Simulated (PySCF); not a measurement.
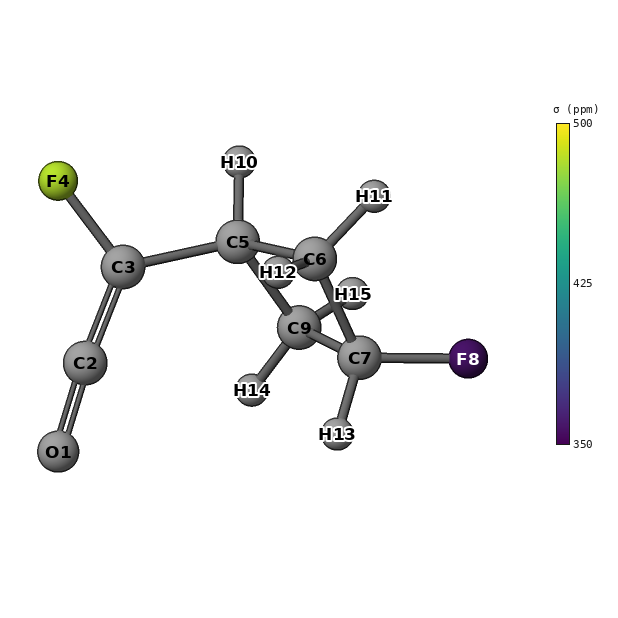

Atoms are coloured by their isotropic NMR shieldings (F only, the others grey). Geometry: an end point of a reaction path computed with GFN2-xTB. Level of theory: GIAO PBE0/pcSseg-1 NMR shielding, non-relativistic, gas phase (PySCF 2.14.0).

Give the isotropic NMR shieldings of the F atoms atom by atom.

```json
{"atom": "F4", "σ (ppm)": "482.5"}
{"atom": "F8", "σ (ppm)": "358.0"}
```

Run time: the PBE0/pcSseg-1 NMR shielding run behind this (15 atoms in its input) took 23 s on one thread of Arm Neoverse V1, with a peak memory of 0.89 GiB. The host was shared with other jobs, which can slow a run.
